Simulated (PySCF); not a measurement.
```xyz
14
charge 0, multiplicity 1
P     1.9683    1.6340    1.1982
Si    1.3970   -0.4742    0.6980
O    -0.0447   -0.2797    0.0389
B    -0.8449   -0.9599   -0.9569
P    -2.2659    0.3542   -0.6011
H     3.2392    1.2976    1.6161
H     2.4055    1.9563   -0.0745
H     2.3287   -1.1463   -0.2164
H     1.3116   -1.2526    1.9423
H    -0.4476   -0.8444   -2.0685
H    -1.2162   -2.0437   -0.6496
H    -1.7137    1.6140   -0.5956
H    -2.5873    0.2973    0.7362
H    -3.5305    0.6869   -1.0893
```

Geometry: an image of a reaction path computed with GFN2-xTB, not a minimum.

Work out the structure from the coordinates.

It has 14 atoms: 1 boron, 9 hydrogen, 1 oxygen, 2 phosphorus and 1 silicon (BH9OP2Si). As SMILES it reads `P[SiH2]O[BH2-][PH3+]`. It has no ring. Among its groups: Si–H bond, Si–O bond, B–H bond. Coordination, clear cases only: 1 P trigonal pyramidal; 1 Si tetrahedral; 1 O bent.

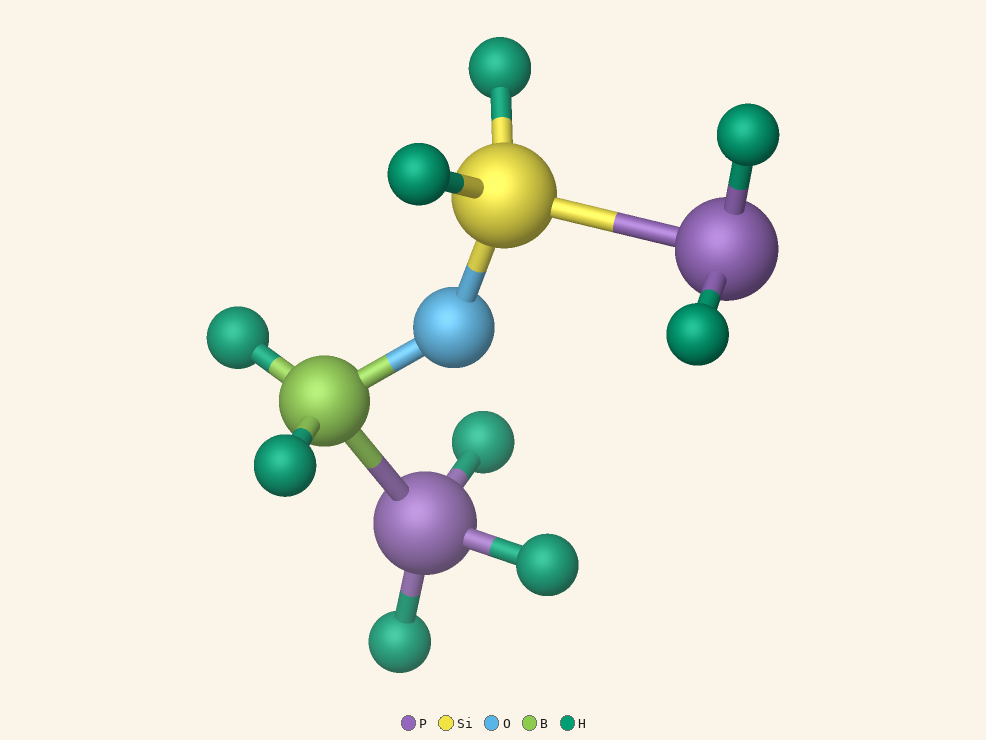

Cost: the PBE0/pcSseg-1 NMR shielding run behind this (14 atoms in its input) took 14 s on one thread (processor not recorded).
